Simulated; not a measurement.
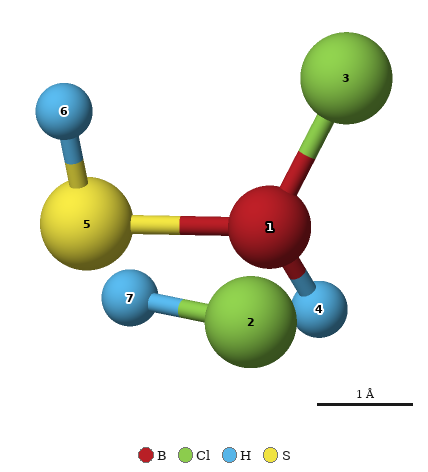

The starting structure (ball-and-stick view, seen at a tilt; atoms are numbered from 1 in the order of the input). Bond lengths as drawn: B–Cl 1.78 Å, B–H 1.21 Å, B–S 1.95 Å, Cl–H 1.50 Å and H–S 1.36 Å.

## Run report: BH₃SCl₂, molecular dynamics (part 1 of 3)

BH₃SCl₂, computed with RKS PBE/def2-SVP.

It belongs to a series of runs on one base structure; here: dynamics from the highest image of the converged band. Figures and captions count atoms from 1; the log counts them from 0 in places.

**The input**
```yaml
crystal:
  periodic: [false, false, false]
  atoms:
    - { symbol: B, position_ang: [0.1608, 0.408537, 0.07848] }
    - { symbol: Cl, position_ang: [-0.144908, -0.454728, 2.068986] }
    - { symbol: Cl, position_ang: [1.572311, -0.348766, -0.690454] }
    - { symbol: H, position_ang: [-0.93687, 0.280607, -0.409675] }
    - { symbol: S, position_ang: [0.399962, 2.213499, 0.7731] }
    - { symbol: H, position_ang: [1.743737, 2.121385, 0.993975] }
    - { symbol: H, position_ang: [0.057569, 1.031666, 2.003987] }
basis:
  gaussian: { orbitals: def2-SVP }
hamiltonian:
  xc: pbe
md:
  timestep: 0.5
  n_steps: 200
  ensemble: nve
  temperature: 100.0
  initial_velocities: maxwell_boltzmann
  seed: 2223
```

Machine: 2 threads of Intel Xeon @ 2.50GHz (Skylake/Cascade Lake), 32 GiB of memory available, shared host.

Launched with:
```bash
dft run input.yaml --threads 2 --pin off --max-ram 3072MiB --backend cpu --events-out ev --progress --plain --runs-dir out
```

**Log**
```
Engine: dft, x86_64-unknown-linux-gnu
Functional definition: PBE
  parameter kappa = 0.804
  parameter beta = 0.06672455060314922
  exchange = pbe_x(kappa = kappa, mu = beta*pi^2/3)
  correlation = pbe_c(beta = beta)
923 factors; their error is unknown
mean field evaluation 1: about -36577.9333 eV, gradient 2.0e1 eV
mean field evaluation 2: about -36576.6257 eV, gradient 2.9e1 eV
mean field evaluation 4: about -36579.3079 eV, gradient 9.8e-1 eV
mean field evaluation 8: about -36579.3110 eV, gradient 3.6e-2 eV
mean field evaluation 16: about -36579.2625 eV, gradient 2.7e-5 eV
mean field -36579.26249957 eV, -1344.2631025445 hartree, gradient 2.7e-5 eV, S^2 0.000000; 0 other end points of the search recorded, 0 dependent functions left out
the calculation of the forces begins
reference -36579.26252663 eV, -1344.2631035389 hartree; 29, 29 occupied and 54, 54 virtual orbitals, 923 factors
md step     0: t =     0.00 fs  T =   100.0 K  F+E_penalty+E_count = -36579.26249957 eV  E_kin = 0.064630 eV  conserved = -36579.19786957 eV  (26 SCF iters)
these checks for a lower state are left out or cut short: starts, cluster_reference, orbital_swaps, neighbouring_geometries, increment
923 factors; their error is unknown
mean field -36579.26178536 eV, -1344.2630762976 hartree, gradient 4.7e-5 eV, S^2 0.000000; 0 other end points of the search recorded, 0 dependent functions left out
the calculation of the forces begins
reference -36579.26181240 eV, -1344.2630772916 hartree; 29, 29 occupied and 54, 54 virtual orbitals, 923 factors
md step     1: t =     0.50 fs  T =    98.9 K  F+E_penalty+E_count = -36579.26178536 eV  E_kin = 0.063923 eV  conserved = -36579.19786278 eV  (26 SCF iters)
[... from here on the SCF iterations and repeated set-up lines of each step are left out, up to the last step ...]
md step     2: t =     1.00 fs  T =    95.5 K  F+E_penalty+E_count = -36579.25958775 eV  E_kin = 0.061745 eV  conserved = -36579.19784293 eV  (27 SCF iters)
md step     3: t =     1.50 fs  T =    90.4 K  F+E_penalty+E_count = -36579.25622334 eV  E_kin = 0.058409 eV  conserved = -36579.19781433 eV  (26 SCF iters)
md step     4: t =     2.00 fs  T =    84.1 K  F+E_penalty+E_count = -36579.25214593 eV  E_kin = 0.054362 eV  conserved = -36579.19778348 eV  (26 SCF iters)
md step     5: t =     2.50 fs  T =    77.5 K  F+E_penalty+E_count = -36579.24784331 eV  E_kin = 0.050086 eV  conserved = -36579.19775770 eV  (26 SCF iters)
md step     6: t =     3.00 fs  T =    71.1 K  F+E_penalty+E_count = -36579.24372345 eV  E_kin = 0.045981 eV  conserved = -36579.19774275 eV  (26 SCF iters)
md step     7: t =     3.50 fs  T =    65.4 K  F+E_penalty+E_count = -36579.24002464 eV  E_kin = 0.042284 eV  conserved = -36579.19774111 eV  (26 SCF iters)
md step     8: t =     4.00 fs  T =    60.4 K  F+E_penalty+E_count = -36579.23677793 eV  E_kin = 0.039027 eV  conserved = -36579.19775096 eV  (26 SCF iters)
md step     9: t =     4.50 fs  T =    55.8 K  F+E_penalty+E_count = -36579.23383352 eV  E_kin = 0.036066 eV  conserved = -36579.19776704 eV  (27 SCF iters)
md step    10: t =     5.00 fs  T =    51.3 K  F+E_penalty+E_count = -36579.23094074 eV  E_kin = 0.033158 eV  conserved = -36579.19778288 eV  (26 SCF iters)
md step    11: t =     5.50 fs  T =    46.5 K  F+E_penalty+E_count = -36579.22785202 eV  E_kin = 0.030060 eV  conserved = -36579.19779243 eV  (27 SCF iters)
md step    12: t =     6.00 fs  T =    41.2 K  F+E_penalty+E_count = -36579.22441856 eV  E_kin = 0.026627 eV  conserved = -36579.19779146 eV  (26 SCF iters)
md step    13: t =     6.50 fs  T =    35.4 K  F+E_penalty+E_count = -36579.22065212 eV  E_kin = 0.022873 eV  conserved = -36579.19777947 eV  (27 SCF iters)
md step    14: t =     7.00 fs  T =    29.4 K  F+E_penalty+E_count = -36579.21673677 eV  E_kin = 0.018978 eV  conserved = -36579.19775866 eV  (23 SCF iters)
md step    15: t =     7.50 fs  T =    23.6 K  F+E_penalty+E_count = -36579.21299625 eV  E_kin = 0.015263 eV  conserved = -36579.19773325 eV  (22 SCF iters)
md step    16: t =     8.00 fs  T =    18.8 K  F+E_penalty+E_count = -36579.20982858 eV  E_kin = 0.012120 eV  conserved = -36579.19770819 eV  (22 SCF iters)
md step    17: t =     8.50 fs  T =    15.4 K  F+E_penalty+E_count = -36579.20762671 eV  E_kin = 0.009938 eV  conserved = -36579.19768853 eV  (23 SCF iters)
md step    18: t =     9.00 fs  T =    14.0 K  F+E_penalty+E_count = -36579.20670072 eV  E_kin = 0.009023 eV  conserved = -36579.19767796 eV  (22 SCF iters)
md step    19: t =     9.50 fs  T =    14.8 K  F+E_penalty+E_count = -36579.20721755 eV  E_kin = 0.009539 eV  conserved = -36579.19767865 eV  (23 SCF iters)
md step    20: t =    10.00 fs  T =    17.8 K  F+E_penalty+E_count = -36579.20916593 eV  E_kin = 0.011475 eV  conserved = -36579.19769088 eV  (26 SCF iters)
md step    21: t =    10.50 fs  T =    22.7 K  F+E_penalty+E_count = -36579.21235191 eV  E_kin = 0.014639 eV  conserved = -36579.19771281 eV  (23 SCF iters)
md step    22: t =    11.00 fs  T =    28.9 K  F+E_penalty+E_count = -36579.21642638 eV  E_kin = 0.018685 eV  conserved = -36579.19774129 eV  (22 SCF iters)
md step    23: t =    11.50 fs  T =    35.8 K  F+E_penalty+E_count = -36579.22093946 eV  E_kin = 0.023168 eV  conserved = -36579.19777141 eV  (26 SCF iters)
md step    24: t =    12.00 fs  T =    42.7 K  F+E_penalty+E_count = -36579.22541666 eV  E_kin = 0.027619 eV  conserved = -36579.19779788 eV  (27 SCF iters)
md step    25: t =    12.50 fs  T =    48.9 K  F+E_penalty+E_count = -36579.22944293 eV  E_kin = 0.031627 eV  conserved = -36579.19781594 eV  (26 SCF iters)
md step    26: t =    13.00 fs  T =    54.0 K  F+E_penalty+E_count = -36579.23273827 eV  E_kin = 0.034916 eV  conserved = -36579.19782213 eV  (26 SCF iters)
md step    27: t =    13.50 fs  T =    57.9 K  F+E_penalty+E_count = -36579.23520822 eV  E_kin = 0.037392 eV  conserved = -36579.19781594 eV  (27 SCF iters)
md step    28: t =    14.00 fs  T =    60.6 K  F+E_penalty+E_count = -36579.23695131 eV  E_kin = 0.039152 eV  conserved = -36579.19779974 eV  (26 SCF iters)
md step    29: t =    14.50 fs  T =    62.6 K  F+E_penalty+E_count = -36579.23821881 eV  E_kin = 0.040440 eV  conserved = -36579.19777927 eV  (27 SCF iters)
md step    30: t =    15.00 fs  T =    64.3 K  F+E_penalty+E_count = -36579.23932980 eV  E_kin = 0.041569 eV  conserved = -36579.19776115 eV  (26 SCF iters)
md step    31: t =    15.50 fs  T =    66.2 K  F+E_penalty+E_count = -36579.24056675 eV  E_kin = 0.042815 eV  conserved = -36579.19775136 eV  (27 SCF iters)
md step    32: t =    16.00 fs  T =    68.6 K  F+E_penalty+E_count = -36579.24208114 eV  E_kin = 0.044328 eV  conserved = -36579.19775343 eV  (26 SCF iters)
md step    33: t =    16.50 fs  T =    71.3 K  F+E_penalty+E_count = -36579.24383963 eV  E_kin = 0.046073 eV  conserved = -36579.19776699 eV  (26 SCF iters)
md step    34: t =    17.00 fs  T =    74.0 K  F+E_penalty+E_count = -36579.24562982 eV  E_kin = 0.047842 eV  conserved = -36579.19778800 eV  (27 SCF iters)
md step    35: t =    17.50 fs  T =    76.3 K  F+E_penalty+E_count = -36579.24712255 eV  E_kin = 0.049312 eV  conserved = -36579.19781023 eV  (26 SCF iters)
md step    36: t =    18.00 fs  T =    77.6 K  F+E_penalty+E_count = -36579.24796898 eV  E_kin = 0.050142 eV  conserved = -36579.19782718 eV  (26 SCF iters)
md step    37: t =    18.50 fs  T =    77.5 K  F+E_penalty+E_count = -36579.24790138 eV  E_kin = 0.050067 eV  conserved = -36579.19783411 eV  (26 SCF iters)
md step    38: t =    19.00 fs  T =    75.8 K  F+E_penalty+E_count = -36579.24680826 eV  E_kin = 0.048979 eV  conserved = -36579.19782904 eV  (26 SCF iters)
md step    39: t =    19.50 fs  T =    72.6 K  F+E_penalty+E_count = -36579.24476647 eV  E_kin = 0.046954 eV  conserved = -36579.19781296 eV  (26 SCF iters)
md step    40: t =    20.00 fs  T =    68.4 K  F+E_penalty+E_count = -36579.24202724 eV  E_kin = 0.044238 eV  conserved = -36579.19778941 eV  (26 SCF iters)
md step    41: t =    20.50 fs  T =    63.7 K  F+E_penalty+E_count = -36579.23896394 eV  E_kin = 0.041201 eV  conserved = -36579.19776259 eV  (26 SCF iters)
md step    42: t =    21.00 fs  T =    59.2 K  F+E_penalty+E_count = -36579.23600033 eV  E_kin = 0.038263 eV  conserved = -36579.19773764 eV  (26 SCF iters)
md step    43: t =    21.50 fs  T =    55.4 K  F+E_penalty+E_count = -36579.23353148 eV  E_kin = 0.035813 eV  conserved = -36579.19771886 eV  (22 SCF iters)
md step    44: t =    22.00 fs  T =    52.8 K  F+E_penalty+E_count = -36579.23185539 eV  E_kin = 0.034146 eV  conserved = -36579.19770925 eV  (22 SCF iters)
md step    45: t =    22.50 fs  T =    51.7 K  F+E_penalty+E_count = -36579.23112463 eV  E_kin = 0.033414 eV  conserved = -36579.19771015 eV  (22 SCF iters)
md step    46: t =    23.00 fs  T =    52.0 K  F+E_penalty+E_count = -36579.23132490 eV  E_kin = 0.033604 eV  conserved = -36579.19772104 eV  (22 SCF iters)
md step    47: t =    23.50 fs  T =    53.4 K  F+E_penalty+E_count = -36579.23228351 eV  E_kin = 0.034544 eV  conserved = -36579.19773961 eV  (22 SCF iters)
md step    48: t =    24.00 fs  T =    55.6 K  F+E_penalty+E_count = -36579.23370707 eV  E_kin = 0.035945 eV  conserved = -36579.19776197 eV  (27 SCF iters)
md step    49: t =    24.50 fs  T =    58.0 K  F+E_penalty+E_count = -36579.23524372 eV  E_kin = 0.037460 eV  conserved = -36579.19778326 eV  (27 SCF iters)
md step    50: t =    25.00 fs  T =    60.0 K  F+E_penalty+E_count = -36579.23656088 eV  E_kin = 0.038762 eV  conserved = -36579.19779843 eV  (26 SCF iters)
md step    51: t =    25.50 fs  T =    61.3 K  F+E_penalty+E_count = -36579.23742477 eV  E_kin = 0.039621 eV  conserved = -36579.19780378 eV  (26 SCF iters)
md step    52: t =    26.00 fs  T =    61.8 K  F+E_penalty+E_count = -36579.23776229 eV  E_kin = 0.039966 eV  conserved = -36579.19779666 eV  (26 SCF iters)
md step    53: t =    26.50 fs  T =    61.8 K  F+E_penalty+E_count = -36579.23769215 eV  E_kin = 0.039914 eV  conserved = -36579.19777848 eV  (26 SCF iters)
md step    54: t =    27.00 fs  T =    61.5 K  F+E_penalty+E_count = -36579.23750522 eV  E_kin = 0.039752 eV  conserved = -36579.19775349 eV  (26 SCF iters)
md step    55: t =    27.50 fs  T =    61.7 K  F+E_penalty+E_count = -36579.23759747 eV  E_kin = 0.039869 eV  conserved = -36579.19772830 eV  (26 SCF iters)
md step    56: t =    28.00 fs  T =    62.9 K  F+E_penalty+E_count = -36579.23836667 eV  E_kin = 0.040657 eV  conserved = -36579.19771004 eV  (25 SCF iters)
md step    57: t =    28.50 fs  T =    65.6 K  F+E_penalty+E_count = -36579.24010134 eV  E_kin = 0.042397 eV  conserved = -36579.19770422 eV  (25 SCF iters)
md step    58: t =    29.00 fs  T =    69.9 K  F+E_penalty+E_count = -36579.24289608 eV  E_kin = 0.045183 eV  conserved = -36579.19771275 eV  (25 SCF iters)
md step    59: t =    29.50 fs  T =    75.6 K  F+E_penalty+E_count = -36579.24662171 eV  E_kin = 0.048888 eV  conserved = -36579.19773376 eV  (25 SCF iters)
md step    60: t =    30.00 fs  T =    82.3 K  F+E_penalty+E_count = -36579.25095837 eV  E_kin = 0.053197 eV  conserved = -36579.19776126 eV  (25 SCF iters)
md step    61: t =    30.50 fs  T =    89.3 K  F+E_penalty+E_count = -36579.25548315 eV  E_kin = 0.057695 eV  conserved = -36579.19778826 eV  (25 SCF iters)
md step    62: t =    31.00 fs  T =    95.9 K  F+E_penalty+E_count = -36579.25977996 eV  E_kin = 0.061971 eV  conserved = -36579.19780847 eV  (26 SCF iters)
md step    63: t =    31.50 fs  T =   101.7 K  F+E_penalty+E_count = -36579.26353970 eV  E_kin = 0.065722 eV  conserved = -36579.19781784 eV  (26 SCF iters)
md step    64: t =    32.00 fs  T =   106.5 K  F+E_penalty+E_count = -36579.26662493 eV  E_kin = 0.068809 eV  conserved = -36579.19781555 eV  (25 SCF iters)
md step    65: t =    32.50 fs  T =   110.3 K  F+E_penalty+E_count = -36579.26908612 eV  E_kin = 0.071283 eV  conserved = -36579.19780352 eV  (25 SCF iters)
md step    66: t =    33.00 fs  T =   113.5 K  F+E_penalty+E_count = -36579.27113351 eV  E_kin = 0.073348 eV  conserved = -36579.19778568 eV  (25 SCF iters)
md step    67: t =    33.50 fs  T =   116.5 K  F+E_penalty+E_count = -36579.27307708 eV  E_kin = 0.075310 eV  conserved = -36579.19776678 eV  (24 SCF iters)
md step    68: t =    34.00 fs  T =   119.9 K  F+E_penalty+E_count = -36579.27525249 eV  E_kin = 0.077501 eV  conserved = -36579.19775102 eV  (26 SCF iters)
md step    69: t =    34.50 fs  T =   124.1 K  F+E_penalty+E_count = -36579.27795146 eV  E_kin = 0.080210 eV  conserved = -36579.19774184 eV  (25 SCF iters)
md step    70: t =    35.00 fs  T =   129.4 K  F+E_penalty+E_count = -36579.28136849 eV  E_kin = 0.083628 eV  conserved = -36579.19774055 eV  (25 SCF iters)
md step    71: t =    35.50 fs  T =   135.9 K  F+E_penalty+E_count = -36579.28557659 eV  E_kin = 0.087829 eV  conserved = -36579.19774734 eV  (25 SCF iters)
md step    72: t =    36.00 fs  T =   143.5 K  F+E_penalty+E_count = -36579.29053109 eV  E_kin = 0.092772 eV  conserved = -36579.19775869 eV  (26 SCF iters)
md step    73: t =    36.50 fs  T =   152.2 K  F+E_penalty+E_count = -36579.29611110 eV  E_kin = 0.098340 eV  conserved = -36579.19777110 eV  (25 SCF iters)
md step    74: t =    37.00 fs  T =   161.5 K  F+E_penalty+E_count = -36579.30218040 eV  E_kin = 0.104401 eV  conserved = -36579.19777930 eV  (26 SCF iters)
md step    75: t =    37.50 fs  T =   171.6 K  F+E_penalty+E_count = -36579.30866472 eV  E_kin = 0.110886 eV  conserved = -36579.19777866 eV  (25 SCF iters)
md step    76: t =    38.00 fs  T =   182.4 K  F+E_penalty+E_count = -36579.31562129 eV  E_kin = 0.117855 eV  conserved = -36579.19776612 eV  (25 SCF iters)
md step    77: t =    38.50 fs  T =   194.2 K  F+E_penalty+E_count = -36579.32328085 eV  E_kin = 0.125538 eV  conserved = -36579.19774242 eV  (26 SCF iters)
md step    78: t =    39.00 fs  T =   207.8 K  F+E_penalty+E_count = -36579.33203808 eV  E_kin = 0.134326 eV  conserved = -36579.19771183 eV  (25 SCF iters)
md step    79: t =    39.50 fs  T =   223.9 K  F+E_penalty+E_count = -36579.34238236 eV  E_kin = 0.144700 eV  conserved = -36579.19768257 eV  (25 SCF iters)
md step    80: t =    40.00 fs  T =   243.1 K  F+E_penalty+E_count = -36579.35477209 eV  E_kin = 0.157107 eV  conserved = -36579.19766465 eV  (25 SCF iters)
md step    81: t =    40.50 fs  T =   265.8 K  F+E_penalty+E_count = -36579.36948175 eV  E_kin = 0.171815 eV  conserved = -36579.19766718 eV  (24 SCF iters)
md step    82: t =    41.00 fs  T =   292.1 K  F+E_penalty+E_count = -36579.38646518 eV  E_kin = 0.188770 eV  conserved = -36579.19769530 eV  (25 SCF iters)
md step    83: t =    41.50 fs  T =   321.1 K  F+E_penalty+E_count = -36579.40528259 eV  E_kin = 0.207535 eV  conserved = -36579.19774732 eV  (25 SCF iters)
md step    84: t =    42.00 fs  T =   351.7 K  F+E_penalty+E_count = -36579.42512703 eV  E_kin = 0.227312 eV  conserved = -36579.19781553 eV  (25 SCF iters)
md step    85: t =    42.50 fs  T =   382.3 K  F+E_penalty+E_count = -36579.44494989 eV  E_kin = 0.247063 eV  conserved = -36579.19788680 eV  (25 SCF iters)
md step    86: t =    43.00 fs  T =   411.1 K  F+E_penalty+E_count = -36579.46366121 eV  E_kin = 0.265714 eV  conserved = -36579.19794698 eV  (24 SCF iters)
md step    87: t =    43.50 fs  T =   436.9 K  F+E_penalty+E_count = -36579.48034987 eV  E_kin = 0.282366 eV  conserved = -36579.19798409 eV  (25 SCF iters)
md step    88: t =    44.00 fs  T =   458.7 K  F+E_penalty+E_count = -36579.49446966 eV  E_kin = 0.296479 eV  conserved = -36579.19799112 eV  (25 SCF iters)
md step    89: t =    44.50 fs  T =   476.5 K  F+E_penalty+E_count = -36579.50594917 eV  E_kin = 0.307982 eV  conserved = -36579.19796715 eV  (26 SCF iters)
md step    90: t =    45.00 fs  T =   490.9 K  F+E_penalty+E_count = -36579.51520698 eV  E_kin = 0.317290 eV  conserved = -36579.19791696 eV  (25 SCF iters)
md step    91: t =    45.50 fs  T =   503.2 K  F+E_penalty+E_count = -36579.52307722 eV  E_kin = 0.325228 eV  conserved = -36579.19784966 eV  (25 SCF iters)
md step    92: t =    46.00 fs  T =   515.1 K  F+E_penalty+E_count = -36579.53066644 eV  E_kin = 0.332890 eV  conserved = -36579.19777673 eV  (25 SCF iters)
md step    93: t =    46.50 fs  T =   528.3 K  F+E_penalty+E_count = -36579.53917022 eV  E_kin = 0.341460 eV  conserved = -36579.19771044 eV  (25 SCF iters)
md step    94: t =    47.00 fs  T =   544.7 K  F+E_penalty+E_count = -36579.54967679 eV  E_kin = 0.352014 eV  conserved = -36579.19766243 eV  (25 SCF iters)
md step    95: t =    47.50 fs  T =   565.3 K  F+E_penalty+E_count = -36579.56298152 eV  E_kin = 0.365339 eV  conserved = -36579.19764280 eV  (25 SCF iters)
md step    96: t =    48.00 fs  T =   590.7 K  F+E_penalty+E_count = -36579.57943054 eV  E_kin = 0.381772 eV  conserved = -36579.19765822 eV  (24 SCF iters)
md step    97: t =    48.50 fs  T =   620.6 K  F+E_penalty+E_count = -36579.59881394 eV  E_kin = 0.401103 eV  conserved = -36579.19771144 eV  (25 SCF iters)
md step    98: t =    49.00 fs  T =   653.8 K  F+E_penalty+E_count = -36579.62032593 eV  E_kin = 0.422526 eV  conserved = -36579.19779970 eV  (25 SCF iters)
md step    99: t =    49.50 fs  T =   688.1 K  F+E_penalty+E_count = -36579.64261366 eV  E_kin = 0.444700 eV  conserved = -36579.19791327 eV  (25 SCF iters)
md step   100: t =    50.00 fs  T =   720.9 K  F+E_penalty+E_count = -36579.66393457 eV  E_kin = 0.465900 eV  conserved = -36579.19803481 eV  (25 SCF iters)
md step   101: t =    50.50 fs  T =   749.3 K  F+E_penalty+E_count = -36579.68243014 eV  E_kin = 0.484290 eV  conserved = -36579.19814030 eV  (25 SCF iters)
md step   102: t =    51.00 fs  T =   771.0 K  F+E_penalty+E_count = -36579.69649716 eV  E_kin = 0.498294 eV  conserved = -36579.19820316 eV  (25 SCF iters)
md step   103: t =    51.50 fs  T =   784.4 K  F+E_penalty+E_count = -36579.70519138 eV  E_kin = 0.506990 eV  conserved = -36579.19820184 eV  (25 SCF iters)
md step   104: t =    52.00 fs  T =   789.8 K  F+E_penalty+E_count = -36579.70854728 eV  E_kin = 0.510418 eV  conserved = -36579.19812970 eV  (26 SCF iters)
md step   105: t =    52.50 fs  T =   788.6 K  F+E_penalty+E_count = -36579.70766904 eV  E_kin = 0.509666 eV  conserved = -36579.19800288 eV  (25 SCF iters)
md step   106: t =    53.00 fs  T =   783.9 K  F+E_penalty+E_count = -36579.70447995 eV  E_kin = 0.506620 eV  conserved = -36579.19786015 eV  (25 SCF iters)
```

Run time: the PBE/def2-SVP dynamics run behind this (7 atoms in its input) took 3.7 min (wall time) on 2 threads of Intel Xeon Platinum 8259CL (Skylake/Cascade Lake). The machine was shared, so the time is rough. The program was a development build.
